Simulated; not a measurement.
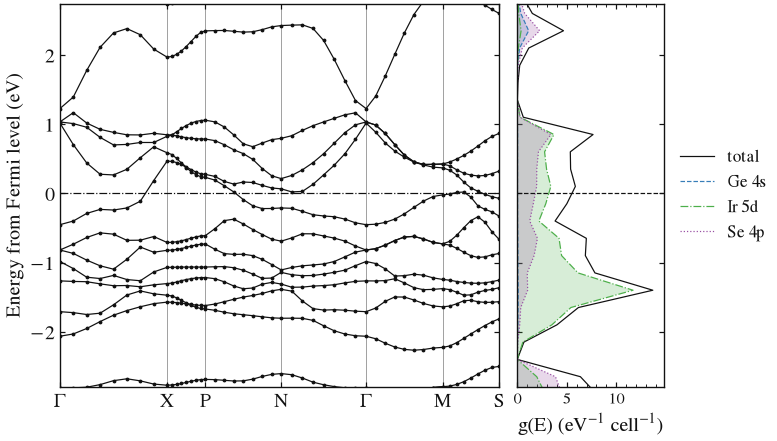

Band structure and density of states. Energies are counted from the Fermi level. The path runs straight from each named point to the next. The partial curves are projected on Löwdin-orthogonalised atomic shells.

System: GeIr$_{2}$Se$_{4}$, space group I-4, 7 atoms in the cell, a structure borrowed from another compound.

```cif
data_structure
_symmetry_space_group_name_H-M 'P 1'
_symmetry_Int_Tables_number 1
_cell_length_a 5.5021
_cell_length_b 5.5021
_cell_length_c 6.6995
_cell_angle_alpha 65.755
_cell_angle_beta 65.755
_cell_angle_gamma 90.000
_cell_volume 165.11
loop_
_atom_site_label
_atom_site_type_symbol
_atom_site_fract_x
_atom_site_fract_y
_atom_site_fract_z
_atom_site_occupancy
Ir1 Ir 0.25000 0.75000 0.50000 1
Ge1 Ge 0.75000 0.25000 0.50000 1
Se1 Se 0.88160 0.31030 0.76280 1
Se2 Se 0.68970 0.64440 0.23720 1
Se3 Se 0.35560 0.92690 0.76280 1
Se4 Se 0.07310 0.11840 0.23720 1
Ir2 Ir 0.50000 0.50000 0.00000 1
```

Method: DFT with PBE, PAW plane waves, no spin polarisation, 7×7×6 k mesh, 420 eV cutoff, Fermi-Dirac smearing of 0.1 eV.

**Does this material conduct, going by its bands?**

A metal: bands cross the Fermi level along this path.

**Which states dominate at the Fermi level?**

By projected weight, the states within 0.3 eV of the Fermi level are Ir 5d (60 %) and Se 4p (35 %).

The structure was built from a prototype or by substitution, so it need not be a known phase. The atoms aren't at rest in this cell (largest force 2.8 eV/Å), so the relaxed material can differ. Spin-orbit coupling is left out, which matters for Ir.

The run behind this (7 atoms in its input) needed 5.4 min of wall time on one thread (processor not recorded). The program was a development build.
